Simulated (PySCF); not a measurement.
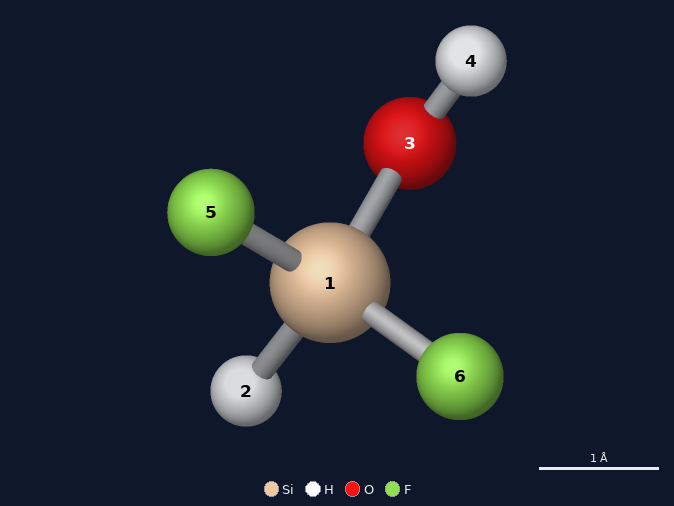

Orthographic view with a scale bar. The computed structure is the end point of a PBE0-D4/def2-TZVP optimisation. No frequency run is at hand to confirm it as a minimum.

Give an XYZ file in the frame of the picture: x to the right, y up, z towards the viewer, origin at the mean of the atomic positions.

```xyz
6
F2H2OSi
Si  -0.21  -0.32   0.06
H   -0.91  -1.23  -0.84
O    0.46   0.85  -0.82
H    0.98   1.54  -0.41
F   -1.21   0.27   1.13
F    0.89  -1.11   0.89
```

The PBE0-D4/def2-TZVP run behind this (6 atoms in its input) took 13 min of wall time on 4 threads of AMD EPYC. The host was shared with other jobs.
